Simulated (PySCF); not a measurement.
## Geometry relaxation of C₂H₂F₃NO

System: C₂H₂F₃NO (trifluoroacetamide).
Method: PBE0-D3(BJ)/def2-SVP geometry optimisation, gas phase (PySCF 2.14.0).

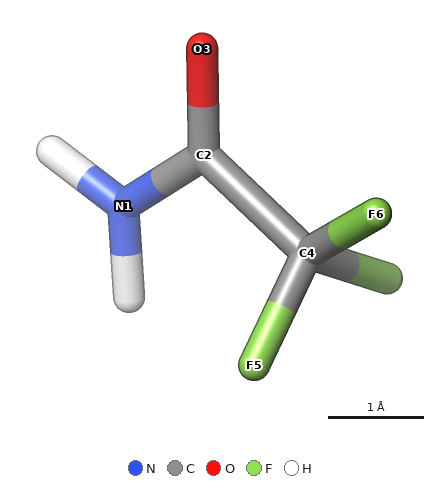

Figure 1. The structure as given in the input (stick view, seen at a tilt; atoms are numbered from 1 in the order of the input). Bond lengths as drawn: C–C 1.56 Å, C–F 1.32 to 1.35 Å, C–N 1.34 Å, C–O 1.20 Å and H–N 1.01 Å.

**Input file**
```
{"job": {"xc": "PBE0", "basis": "def2-SVP", "d3": "d3bj", "grid": 1, "kind": "geom"}, "charge": 0, "multiplicity": 1}
N      1.307113    -0.341815     0.098980
C      0.358471     0.605375     0.130822
O      0.520398     1.773593     0.345256
C     -1.055143    -0.000489    -0.132954
F     -1.044513    -0.799191    -1.217421
F     -1.985192     0.923622    -0.321187
F     -1.442089    -0.773992     0.896418
H      2.264627    -0.069781     0.257019
H      1.103450    -1.305333    -0.107292
```

The first line tells a small driver script what to run in PySCF; the rest is the geometry in Å.

Hardware: 1 CPU thread, shared host.

Run as:
```bash
OMP_NUM_THREADS=1 python <driver script> task.json out
```

**The program's output**
```
step   0  E = -506.05461083  max force = 0.013741
step   1  E = -506.05523583  max force = 0.006587
step   2  E = -506.05581911  max force = 0.003927
step   3  E = -506.05591860  max force = 0.002497
step   4  E = -506.05594498  max force = 0.002122
step   5  E = -506.05602575  max force = 0.001269
step   6  E = -506.05611809  max force = 0.002076
step   7  E = -506.05628138  max force = 0.002752
step   8  E = -506.05637391  max force = 0.001615
step   9  E = -506.05642986  max force = 0.001503
step  10  E = -506.05646273  max force = 0.001245
step  11  E = -506.05650440  max force = 0.001593
step  12  E = -506.05654347  max force = 0.001025
step  13  E = -506.05655968  max force = 0.000331
step  14  E = -506.05657545  max force = 0.000680
step  15  E = -506.05631035  max force = 0.002757
step  16  E = -506.05654776  max force = 0.001520
step  17  E = -506.05658368  max force = 0.001188
step  18  E = -506.05655359  max force = 0.001735
step  19  E = -506.05659728  max force = 0.000903
step  20  E = -506.05661367  max force = 0.000414
step  21  E = -506.05662085  max force = 0.001014
step  22  E = -506.05662487  max force = 0.000995
step  23  E = -506.05662320  max force = 0.000260
optimisation converged
```

**Trajectory as extended XYZ (Å, eV, eV/Å), 24 frames, from step=0 to step=23**
```
9
Properties=species:S:1:pos:R:3:forces:R:3 step=0 energy=-13770.44736
N     1.3071   -0.3418    0.0990    0.2606  -0.1130   0.0350
C     0.3585    0.6054    0.1308   -0.7066  -0.3983  -0.1860
O     0.5204    1.7736    0.3453   -0.0153   0.4317   0.0704
C    -1.0551   -0.0005   -0.1330   -0.6502  -0.1949  -0.0581
F    -1.0445   -0.7992   -1.2174    0.2132   0.1964   0.1433
F    -1.9852    0.9236   -0.3212    0.5185  -0.0682   0.1178
F    -1.4421   -0.7740    0.8964    0.2553   0.2653  -0.0990
H     2.2646   -0.0698    0.2570    0.1866   0.0612   0.0535
H     1.1035   -1.3053   -0.1073   -0.0621  -0.1802  -0.0769
9
Properties=species:S:1:pos:R:3:forces:R:3 step=1 energy=-13770.46437
N     1.2853   -0.4712    0.1754   -0.1141  -0.0584   0.0056
C     0.3711    0.5203    0.1730    0.1507   0.1932   0.0176
O     0.5926    1.6789    0.4284    0.0267  -0.1524   0.0530
C    -1.0642    0.0783   -0.1923    0.3153   0.3387  -0.0398
F    -1.0539   -0.7887   -1.2128   -0.0626  -0.0999   0.0442
F    -1.7478    1.1479   -0.5451   -0.2808  -0.1669  -0.0288
F    -1.6645   -0.5089    0.8406   -0.0288  -0.0235  -0.0395
H     2.2439   -0.2291    0.3915   -0.0080  -0.0333   0.0142
H     1.0614   -1.4148   -0.1076    0.0016   0.0024  -0.0264
9
Properties=species:S:1:pos:R:3:forces:R:3 step=2 energy=-13770.48024
N     1.2727   -0.4715    0.1699    0.0291   0.0080   0.0144
C     0.3866    0.5447    0.1693   -0.1841   0.1200  -0.0181
O     0.6118    1.6960    0.4475    0.0782  -0.1132   0.0115
C    -1.0489    0.0953   -0.1953   -0.0938   0.0219  -0.0512
F    -1.0324   -0.8002   -1.1918    0.0685  -0.0580  -0.1324
F    -1.7916    1.1201   -0.5622    0.1047   0.0116  -0.0127
F    -1.6326   -0.4982    0.8433    0.0074  -0.0058   0.2019
H     2.2358   -0.2725    0.4079   -0.0032   0.0074   0.0132
H     1.0226   -1.4009   -0.1375   -0.0068   0.0081  -0.0266
9
Properties=species:S:1:pos:R:3:forces:R:3 step=3 energy=-13770.48295
N     1.2676   -0.4732    0.1676   -0.0184  -0.1284  -0.0305
C     0.3822    0.5433    0.1682    0.0784   0.0471   0.0279
O     0.6276    1.6861    0.4598   -0.0964   0.0540   0.0050
C    -1.0520    0.0974   -0.1970   -0.0017   0.0281   0.0026
F    -1.0306   -0.8084   -1.1871   -0.0117  -0.0005   0.0123
F    -1.7888    1.1214   -0.5759    0.0562  -0.0217  -0.0087
F    -1.6315   -0.4806    0.8558   -0.0072   0.0084   0.0044
H     2.2278   -0.2762    0.4190   -0.0091   0.0149   0.0006
H     1.0216   -1.3971   -0.1592    0.0099  -0.0020  -0.0135
9
Properties=species:S:1:pos:R:3:forces:R:3 step=4 energy=-13770.48367
N     1.2603   -0.4820    0.1646    0.0993   0.0965   0.0547
C     0.3837    0.5435    0.1744   -0.0659  -0.0925  -0.0642
O     0.6200    1.6863    0.4727    0.0465  -0.0111   0.0398
C    -1.0474    0.1000   -0.1958    0.0436   0.0447   0.0387
F    -1.0221   -0.8175   -1.1765   -0.0717   0.0047   0.0749
F    -1.7703    1.1255   -0.5932   -0.0397  -0.0287  -0.0189
F    -1.6337   -0.4590    0.8654   -0.0313   0.0083  -0.1091
H     2.2186   -0.2858    0.4231    0.0248  -0.0407  -0.0113
H     1.0149   -1.3982   -0.1836   -0.0056   0.0188  -0.0046
9
Properties=species:S:1:pos:R:3:forces:R:3 step=5 energy=-13770.48587
N     1.2645   -0.4842    0.1657    0.0098   0.0543   0.0238
C     0.3843    0.5392    0.1792    0.0168  -0.0653  -0.0466
O     0.6218    1.6797    0.4854    0.0118  -0.0044   0.0394
C    -1.0489    0.1032   -0.1964    0.0026  -0.0276   0.0344
F    -1.0309   -0.8238   -1.1676   -0.0060  -0.0013   0.0354
F    -1.7610    1.1300   -0.6081   -0.0288   0.0235  -0.0211
F    -1.6502   -0.4424    0.8628   -0.0003   0.0265  -0.0506
H     2.2237   -0.2933    0.4254    0.0034  -0.0055  -0.0103
H     1.0208   -1.3957   -0.1954   -0.0093  -0.0002  -0.0043
9
Properties=species:S:1:pos:R:3:forces:R:3 step=6 energy=-13770.48838
N     1.2649   -0.4965    0.1652   -0.0586   0.0142  -0.0191
C     0.3864    0.5286    0.1933    0.0681  -0.0418  -0.0125
O     0.6285    1.6596    0.5298   -0.0204   0.0265   0.0324
C    -1.0495    0.1138   -0.1983   -0.0204  -0.1068   0.0483
F    -1.0392   -0.8442   -1.1388    0.0374   0.0037  -0.0216
F    -1.7301    1.1425   -0.6557   -0.0104   0.0564  -0.0319
F    -1.6858   -0.3858    0.8622    0.0182   0.0480   0.0088
H     2.2245   -0.3132    0.4290   -0.0060   0.0114  -0.0079
H     1.0242   -1.3921   -0.2356   -0.0079  -0.0116   0.0035
9
Properties=species:S:1:pos:R:3:forces:R:3 step=7 energy=-13770.49282
N     1.2609   -0.5223    0.1618   -0.0887  -0.0115  -0.0793
C     0.3901    0.5079    0.2247    0.0858  -0.0014   0.0442
O     0.6355    1.6184    0.6223   -0.0370   0.0320   0.0138
C    -1.0476    0.1328   -0.2005   -0.0376  -0.1415   0.0477
F    -1.0520   -0.8828   -1.0794    0.0556  -0.0231  -0.0438
F    -1.6578    1.1597   -0.7531    0.0011   0.0762  -0.0208
F    -1.7503   -0.2630    0.8604    0.0458   0.0632   0.0202
H     2.2229   -0.3573    0.4294   -0.0177   0.0362  -0.0011
H     1.0223   -1.3807   -0.3145   -0.0073  -0.0300   0.0191
9
Properties=species:S:1:pos:R:3:forces:R:3 step=8 energy=-13770.49534
N     1.2583   -0.5333    0.1551   -0.0391   0.0064  -0.0820
C     0.3908    0.4969    0.2415    0.0370   0.0055   0.0328
O     0.6355    1.5969    0.6683   -0.0293   0.0120   0.0047
C    -1.0462    0.1386   -0.1996   -0.0292  -0.0831   0.0396
F    -1.0592   -0.9054   -1.0457    0.0344  -0.0126  -0.0137
F    -1.6200    1.1621   -0.7983   -0.0041   0.0584  -0.0301
F    -1.7774   -0.1993    0.8602    0.0374   0.0270   0.0163
H     2.2216   -0.3668    0.4172   -0.0046   0.0067   0.0056
H     1.0207   -1.3770   -0.3475   -0.0025  -0.0203   0.0269
9
Properties=species:S:1:pos:R:3:forces:R:3 step=9 energy=-13770.49686
N     1.2583   -0.5339    0.1395    0.0268  -0.0056  -0.0773
C     0.3906    0.4923    0.2523   -0.0020   0.0199   0.0289
O     0.6294    1.5851    0.7012    0.0052  -0.0130  -0.0035
C    -1.0453    0.1399   -0.1944    0.0249   0.0082   0.0028
F    -1.0610   -0.9264   -1.0131   -0.0290   0.0036   0.0110
F    -1.5969    1.1574   -0.8285   -0.0070  -0.0111  -0.0089
F    -1.7889   -0.1542    0.8673   -0.0078  -0.0088   0.0009
H     2.2250   -0.3742    0.3936   -0.0120   0.0125   0.0207
H     1.0128   -1.3733   -0.3668    0.0009  -0.0058   0.0255
9
Properties=species:S:1:pos:R:3:forces:R:3 step=10 energy=-13770.49776
N     1.2613   -0.5339    0.1182    0.0640   0.0391  -0.0447
C     0.3913    0.4863    0.2584   -0.0611  -0.0145   0.0109
O     0.6292    1.5710    0.7270    0.0157  -0.0180  -0.0108
C    -1.0466    0.1405   -0.1872    0.0353   0.0605  -0.0435
F    -1.0746   -0.9438   -0.9820   -0.0293   0.0113   0.0368
F    -1.5807    1.1516   -0.8498   -0.0035  -0.0347   0.0138
F    -1.7976   -0.1154    0.8776   -0.0268  -0.0255   0.0027
H     2.2266   -0.3679    0.3730    0.0087  -0.0285   0.0152
H     1.0151   -1.3756   -0.3840   -0.0030   0.0105   0.0195
9
Properties=species:S:1:pos:R:3:forces:R:3 step=11 energy=-13770.49889
N     1.2677   -0.5290    0.0827    0.0731   0.0451  -0.0172
C     0.3922    0.4788    0.2669   -0.0649  -0.0294   0.0039
O     0.6279    1.5514    0.7639    0.0229  -0.0164  -0.0061
C    -1.0484    0.1418   -0.1754    0.0310   0.0819  -0.0701
F    -1.0947   -0.9695   -0.9311   -0.0270   0.0231   0.0409
F    -1.5586    1.1395   -0.8793   -0.0006  -0.0507   0.0264
F    -1.8091   -0.0584    0.8930   -0.0382  -0.0339   0.0039
H     2.2322   -0.3705    0.3446    0.0111  -0.0273   0.0065
H     1.0148   -1.3715   -0.4141   -0.0073   0.0077   0.0118
9
Properties=species:S:1:pos:R:3:forces:R:3 step=12 energy=-13770.49995
N     1.2758   -0.5205    0.0460    0.0396   0.0308   0.0012
C     0.3929    0.4717    0.2738   -0.0429  -0.0108  -0.0040
O     0.6289    1.5331    0.7941    0.0116  -0.0047   0.0061
C    -1.0512    0.1428   -0.1632    0.0103   0.0479  -0.0527
F    -1.1138   -0.9875   -0.8879   -0.0067   0.0062   0.0113
F    -1.5451    1.1279   -0.8972    0.0078  -0.0396   0.0327
F    -1.8185   -0.0178    0.9069   -0.0239  -0.0103   0.0068
H     2.2392   -0.3683    0.3155    0.0107  -0.0217  -0.0023
H     1.0158   -1.3686   -0.4368   -0.0063   0.0022   0.0008
9
Properties=species:S:1:pos:R:3:forces:R:3 step=13 energy=-13770.50039
N     1.2816   -0.5136    0.0169    0.0018   0.0084  -0.0046
C     0.3933    0.4640    0.2839   -0.0047   0.0009   0.0170
O     0.6280    1.5121    0.8313   -0.0006  -0.0049   0.0028
C    -1.0527    0.1442   -0.1542   -0.0126   0.0120  -0.0137
F    -1.1299   -1.0038   -0.8482    0.0111   0.0021   0.0002
F    -1.5262    1.1159   -0.9185    0.0059  -0.0071   0.0030
F    -1.8308    0.0257    0.9137   -0.0024  -0.0063   0.0031
H     2.2454   -0.3718    0.2911    0.0024  -0.0011  -0.0038
H     1.0150   -1.3600   -0.4648   -0.0009  -0.0040  -0.0040
9
Properties=species:S:1:pos:R:3:forces:R:3 step=14 energy=-13770.50082
N     1.2898   -0.5000   -0.0345   -0.0350  -0.0077  -0.0010
C     0.3929    0.4460    0.3072    0.0063   0.0320   0.0281
O     0.6255    1.4652    0.9076   -0.0033  -0.0009  -0.0025
C    -1.0554    0.1465   -0.1381   -0.0286  -0.0349   0.0325
F    -1.1596   -1.0339   -0.7708    0.0338  -0.0133  -0.0132
F    -1.4836    1.0886   -0.9648    0.0057   0.0093  -0.0060
F    -1.8554    0.1119    0.9188    0.0155   0.0140  -0.0165
H     2.2536   -0.3693    0.2452    0.0014   0.0081  -0.0096
H     1.0163   -1.3422   -0.5195    0.0042  -0.0066  -0.0117
9
Properties=species:S:1:pos:R:3:forces:R:3 step=15 energy=-13770.49361
N     1.3013   -0.4562   -0.1448   -0.0727  -0.0609   0.0366
C     0.3912    0.3995    0.3602   -0.0498   0.1418   0.0472
O     0.6224    1.3425    1.0749    0.0370   0.0043  -0.0007
C    -1.0607    0.1460   -0.1013   -0.0958  -0.0932   0.1055
F    -1.2338   -1.0958   -0.5817    0.0966  -0.0722  -0.0070
F    -1.3827    0.9956   -1.0675   -0.0170   0.1126  -0.0624
F    -1.9003    0.3134    0.9083    0.0760   0.0008  -0.0558
H     2.2641   -0.3427    0.1456    0.0174  -0.0121  -0.0315
H     1.0224   -1.2895   -0.6424    0.0084  -0.0211  -0.0320
9
Properties=species:S:1:pos:R:3:forces:R:3 step=16 energy=-13770.50007
N     1.2967   -0.4765   -0.0908   -0.0574  -0.0429   0.0104
C     0.3908    0.4250    0.3364    0.0053   0.0782   0.0243
O     0.6207    1.4084    0.9949    0.0022   0.0045  -0.0048
C    -1.0581    0.1445   -0.1189   -0.0540  -0.0686   0.0777
F    -1.1891   -1.0699   -0.6774    0.0522  -0.0464  -0.0086
F    -1.4343    1.0429   -1.0175   -0.0079   0.0561  -0.0205
F    -1.8828    0.2074    0.9161    0.0490   0.0147  -0.0441
H     2.2613   -0.3551    0.1903    0.0017   0.0122  -0.0147
H     1.0188   -1.3139   -0.5820    0.0089  -0.0079  -0.0196
9
Properties=species:S:1:pos:R:3:forces:R:3 step=17 energy=-13770.50105
N     1.2937   -0.4860   -0.0629   -0.0453  -0.0335   0.0016
C     0.3909    0.4368    0.3236    0.0200   0.0545   0.0159
O     0.6209    1.4389    0.9530   -0.0080   0.0016   0.0001
C    -1.0568    0.1438   -0.1279   -0.0359  -0.0537   0.0611
F    -1.1692   -1.0542   -0.7249    0.0315  -0.0319  -0.0129
F    -1.4603    1.0643   -0.9910   -0.0011   0.0311  -0.0141
F    -1.8713    0.1549    0.9175    0.0323   0.0167  -0.0305
H     2.2586   -0.3600    0.2148   -0.0025   0.0179  -0.0078
H     1.0175   -1.3258   -0.5511    0.0089  -0.0027  -0.0134
9
Properties=species:S:1:pos:R:3:forces:R:3 step=18 energy=-13770.50023
N     1.2948   -0.4632   -0.0644   -0.0110  -0.0864  -0.0014
C     0.3831    0.4462    0.3341    0.0837   0.0465  -0.0624
O     0.6042    1.4519    0.9604   -0.0430  -0.0004   0.0297
C    -1.0569    0.1274   -0.1238    0.0049  -0.0430   0.0892
F    -1.1311   -1.0700   -0.7284   -0.0523  -0.0350  -0.0239
F    -1.4748    1.0432   -0.9840   -0.0105   0.0348  -0.0383
F    -1.8804    0.1130    0.9138    0.0261   0.0070  -0.0120
H     2.2641   -0.3305    0.1948   -0.0197   0.0499   0.0192
H     1.0210   -1.3052   -0.5513    0.0219   0.0266  -0.0001
9
Properties=species:S:1:pos:R:3:forces:R:3 step=19 energy=-13770.50142
N     1.2968   -0.4651   -0.0644   -0.0031  -0.0252   0.0182
C     0.3836    0.4442    0.3304    0.0231   0.0093  -0.0317
O     0.6009    1.4482    0.9608   -0.0145  -0.0042   0.0064
C    -1.0578    0.1266   -0.1252    0.0046  -0.0174   0.0464
F    -1.1418   -1.0732   -0.7249   -0.0154  -0.0019  -0.0039
F    -1.4725    1.0423   -0.9884   -0.0072   0.0076  -0.0292
F    -1.8779    0.1225    0.9144    0.0089  -0.0042  -0.0010
H     2.2629   -0.3257    0.2029   -0.0047   0.0220   0.0016
H     1.0298   -1.3070   -0.5545    0.0083   0.0140  -0.0068
9
Properties=species:S:1:pos:R:3:forces:R:3 step=20 energy=-13770.50186
N     1.3014   -0.4544   -0.0646    0.0033   0.0064   0.0213
C     0.3793    0.4448    0.3325   -0.0108  -0.0175  -0.0111
O     0.5853    1.4467    0.9698    0.0057   0.0032  -0.0022
C    -1.0594    0.1166   -0.1242    0.0144  -0.0063  -0.0010
F    -1.1383   -1.0885   -0.7145   -0.0024   0.0084   0.0130
F    -1.4733    1.0235   -0.9984   -0.0112  -0.0045  -0.0057
F    -1.8821    0.1199    0.9124   -0.0017  -0.0051  -0.0016
H     2.2653   -0.3024    0.2034    0.0012   0.0090  -0.0063
H     1.0458   -1.2935   -0.5652    0.0016   0.0064  -0.0062
9
Properties=species:S:1:pos:R:3:forces:R:3 step=21 energy=-13770.50206
N     1.3117   -0.4237   -0.0670    0.0196   0.0369   0.0276
C     0.3681    0.4496    0.3363   -0.0466  -0.0335  -0.0103
O     0.5503    1.4520    0.9800    0.0172   0.0096  -0.0036
C    -1.0627    0.0893   -0.1205    0.0185   0.0181  -0.0521
F    -1.1182   -1.1233   -0.6985    0.0058   0.0210   0.0246
F    -1.4888    0.9801   -1.0075   -0.0041  -0.0276   0.0197
F    -1.8889    0.0902    0.9119   -0.0195  -0.0085   0.0147
H     2.2711   -0.2392    0.1966    0.0146  -0.0149  -0.0157
H     1.0815   -1.2622   -0.5801   -0.0056  -0.0012  -0.0048
9
Properties=species:S:1:pos:R:3:forces:R:3 step=22 energy=-13770.50217
N     1.3183   -0.4014   -0.0691    0.0152   0.0290   0.0147
C     0.3607    0.4547    0.3379   -0.0363  -0.0237   0.0005
O     0.5277    1.4589    0.9832    0.0153   0.0071  -0.0062
C    -1.0644    0.0707   -0.1167    0.0130   0.0162  -0.0511
F    -1.1008   -1.1455   -0.6880    0.0018   0.0098   0.0214
F    -1.5032    0.9496   -1.0096   -0.0035  -0.0204   0.0251
F    -1.8918    0.0645    0.9148   -0.0116  -0.0035   0.0092
H     2.2761   -0.1990    0.1870    0.0105  -0.0122  -0.0119
H     1.1014   -1.2398   -0.5883   -0.0044  -0.0023  -0.0016
9
Properties=species:S:1:pos:R:3:forces:R:3 step=23 energy=-13770.50212
N     1.3232   -0.3822   -0.0774    0.0065   0.0040   0.0028
C     0.3560    0.4594    0.3371   -0.0085   0.0049  -0.0031
O     0.5144    1.4662    0.9808    0.0013  -0.0001  -0.0048
C    -1.0659    0.0559   -0.1103   -0.0026   0.0089  -0.0130
F    -1.0881   -1.1629   -0.6753   -0.0016  -0.0060   0.0054
F    -1.5204    0.9249   -1.0046    0.0017  -0.0085   0.0134
F    -1.8895    0.0427    0.9247   -0.0008   0.0025   0.0059
H     2.2805   -0.1672    0.1703    0.0050  -0.0056  -0.0067
H     1.1137   -1.2241   -0.5942   -0.0010  -0.0003   0.0001
```

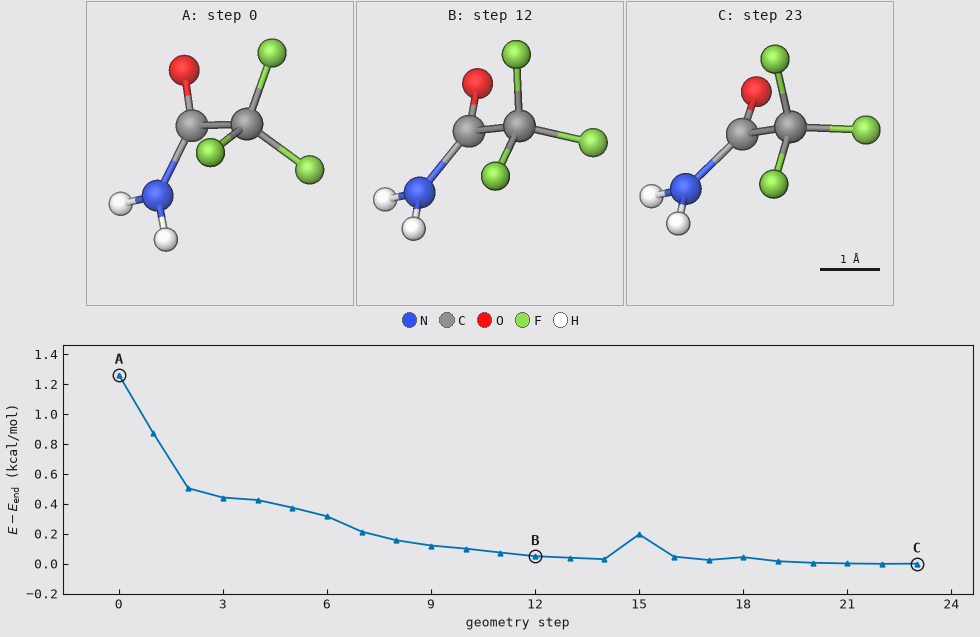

Figure 2. Frames of the relaxation (ball-and-stick view, seen at a tilt) above the curves, on which the letters mark them (steps are counted from 0).

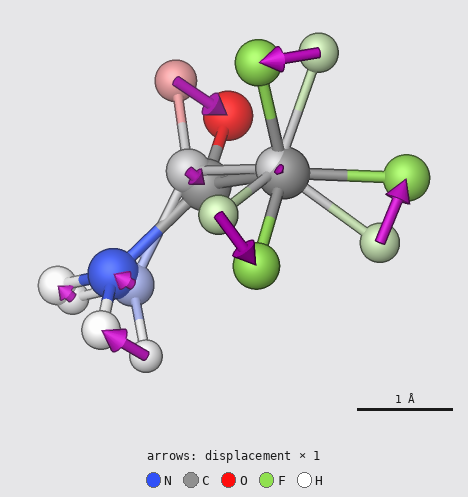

Figure 3. Start (faint) and end (solid) with the displacements as pink arrows, at true length (ball-and-stick view, seen at a tilt). The two geometries are laid on each other by the best rigid fit. The largest move after the best rigid fit is that of F7, 0.74 Å. Largest moves by element: F 0.74 Å, O 0.72 Å, H 0.61 Å, N 0.26 Å, C 0.24 Å. Among the contacts that change: C4–F7 1.344 → 1.323 Å, C2–C4 1.560 → 1.544 Å, C2–O3 1.199 → 1.205 Å, N1–C2 1.341 → 1.347 Å. Among the angles that change: C2–C4–F6 112.9° → 109.8°, N1–C2–C4 111.3° → 114.1°, O3–C2–C4 122.1° → 119.6°. After 23 geometry steps the energy has fallen by 1.26 kcal/mol. Largest force component: 0.71 eV/Å at the start, 0.013 eV/Å at the end. (Atoms are counted from 1 in the order of the input.)

**Key numbers**

- outcome: converged
- total energy: −506.056623 hartree
- dipole moment: 3.94 D
- point group: C1
- wall time: 94 s
- peak memory: 0.45 GiB

Hardware: one thread of Arm Neoverse V1. The machine was shared with other jobs.
